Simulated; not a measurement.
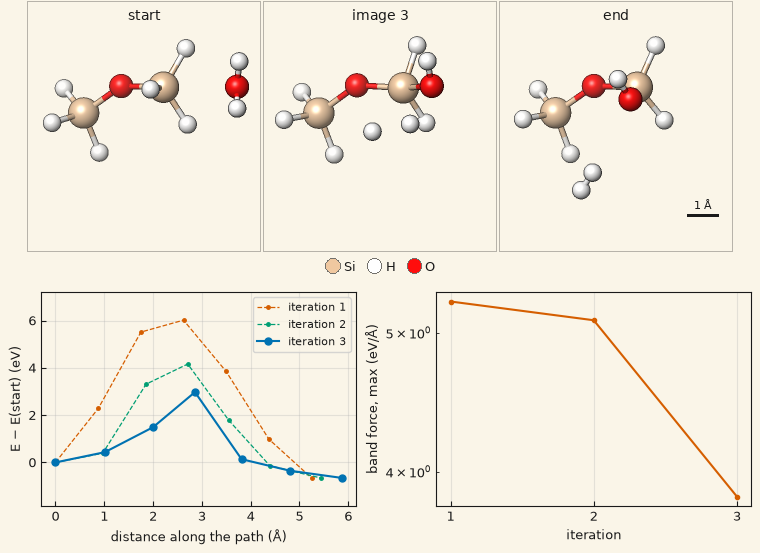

NEB run on Si2H8O2, made up of Si2H6O and H2O. Images are numbered from 0 (start) to 6 (end). The plot follows the band through its iterations. Style: ball-and-stick. Shown from a free direction.

Computed with RKS PBE0-D4/def2-SVP. Settings: 5 movable images; climbing image.

> Did the band converge, and can the barrier be trusted?

The result isn't final. The band hadn't converged when the run stopped after 3 iterations. The largest component of the band force went from 5.3 to 3.8 eV/Å. The barrier read from it is provisional. The largest force component is 0.61 eV/Å at the start and 0.50 eV/Å at the end; unless such forces sit on atoms held in place, that end is no minimum, and the barrier measured from it can be far off. The settings are unsound (too few iterations), so the numbers of this run aren't to be trusted. The first iteration put the highest image at 6.01 eV. The highest point, image 3, lies 2.97 eV above the start and 3.63 eV above the end; the end is at −0.66 eV relative to the start.

Limits of the set-up: the start holds two separate molecules, 2.7 Å apart at their closest, whose relative position is a soft coordinate.

Time and hardware: the run behind this (12 atoms in its input) lasted 38 s of wall time on 4 threads of Intel Xeon at 2.5 GHz. Command: `dft run in.yaml --threads 4 --pin off --events-out ev --progress --plain --max-ram 9574MiB`. The host was shared with other jobs. The program was a development build.
